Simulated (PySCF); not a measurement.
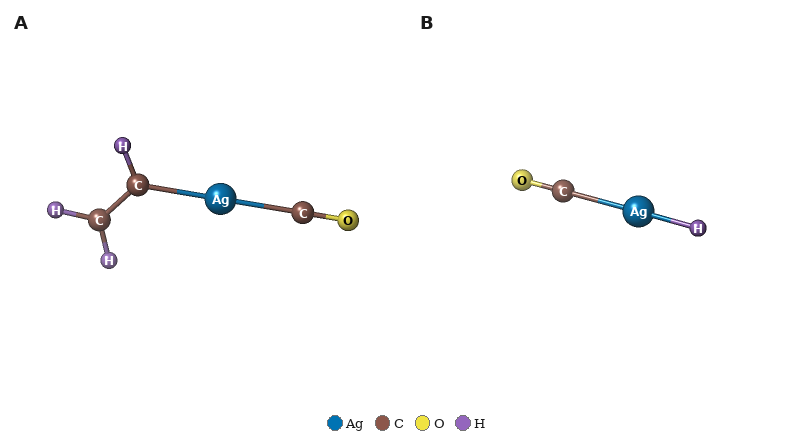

Two related species, optimised with PBE0-D3(BJ)/def2-SVP; properties computed with PySCF 2.14.0. Both: charge 0, singlet.

What are A and B?

A is Ag(CO)(vinyl), B is Ag(CO)H.

Compare them. With CAM-B3LYP/def2-SVPD, core potentials on Ag: dipole moment (D), HOMO–LUMO gap (eV), HOMO energy (Kohn–Sham orbital) (eV), lowest vertical singlet excitation (eV), mean static polarisability (bohr³). With PBE0-D3(BJ)/def2-SVP: mean Ag–C length (Å).

```
                               quantity      A      B
                      dipole moment (D)   3.85   4.08
                     HOMO–LUMO gap (eV)   6.50   6.76
   HOMO energy (Kohn–Sham orbital) (eV)  −7.77  −8.07
lowest vertical singlet excitation (eV)   3.60   3.76
     mean static polarisability (bohr³)   70.8   47.5
                   mean Ag–C length (Å)  2.048  2.070
```

Each is one conformer, and no frequency run is at hand to confirm it as a minimum.

Wall-clock times with 4 to 8 atoms in the input: PBE0-D3(BJ)/def2-SVP geometry optimisation (2 runs), 14 to 54 s each; TDDFT CAM-B3LYP/def2-SVPD (2 runs), 11 to 61 s each. They ran on one thread (processor not recorded). This isn't a like-for-like benchmark.
